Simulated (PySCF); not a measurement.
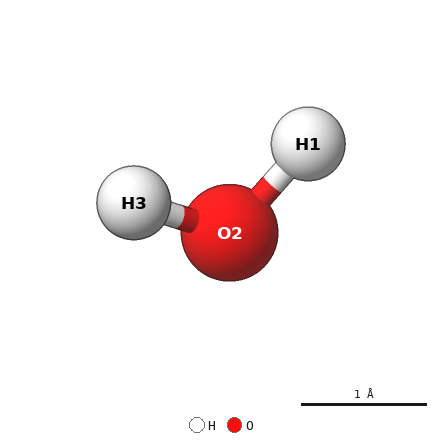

The view is orthographic, and the bar gives the scale. The computed structure is the end point of a PBE0-D4/def2-TZVP optimisation. No frequency run is at hand to confirm it as a minimum.

Reconstruct the coordinates (Å) as seen: x to the right, y up, z towards the viewer, origin at the mean of the atomic positions.

```xyz
3
H2O
H    0.67   0.39  -0.08
O    0.05  -0.32  -0.22
H   -0.72  -0.08   0.30
```

Cost: the PBE0-D4/def2-TZVP relaxation behind this (3 atoms in its input) took 1.5 s (wall time) on 4 threads of Arm Neoverse V2. The host was shared, so the time is rough.
